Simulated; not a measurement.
System: a (100) slab cut from CmAs (Fm-3m), unrelaxed, ended by CmAs planes, 8 atoms in the cell.

```xyz
8
Lattice="4.2197 0.0000 0.0000 0.0000 4.2197 0.0000 0.0000 0.0000 23.9514" Properties=species:S:1:pos:R:3 pbc="T T T"
Cm    0.0000    0.0000    7.5000
As    2.1099    2.1099    7.5000
Cm    2.1099    2.1099   10.4838
As    0.0000    0.0000   10.4838
Cm    0.0000    0.0000   13.4676
As    2.1099    2.1099   13.4676
Cm    2.1099    2.1099   16.4514
As    0.0000    0.0000   16.4514
```

DFT PBE+U, scalar-relativistic, plane waves, PAW, Ueff = 4 eV on Cm f, spin-polarised, 6×6×1 k mesh, 420 eV cutoff.

What does the potential across the slab give for the work function?

The work function is 3.58 eV, the same on both faces. The two vacuum levels agree, so the slab has no net dipole along its normal. The outermost atoms are 9.0 Å apart, which leaves 15.0 Å of vacuum in a cell 24.0 Å high.

The run may have settled in a state above the lowest, so this need not be the ground state. The atoms aren't at rest in this cell (largest force 0.6 eV/Å), so the relaxed material can differ. Spin-orbit coupling is left out, which matters for Cm.

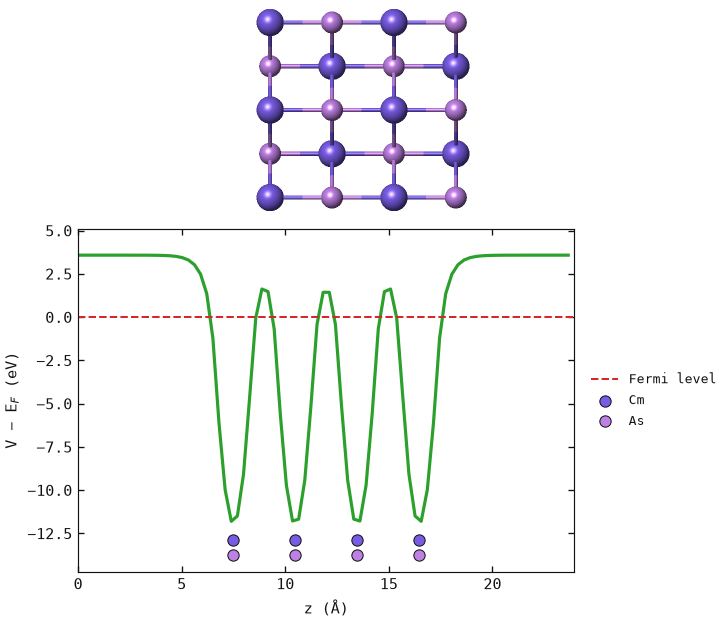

Plane-averaged electrostatic potential energy of an electron across the slab; circles at the bottom mark the heights of the atoms. The structure is drawn too.

Run time: the PBE+U single point behind this (8 atoms in its input) took 25 s (wall time) on 4 threads of Intel Xeon 6975P-C (Granite Rapids), with a peak memory of 1.6 GiB. Launch command: `dft run input.yaml --threads 4 --pin off --max-ram 10240MiB --backend cpu --events-out ev --progress --plain --runs-dir out`. The host was shared with other jobs. The program was a development build.
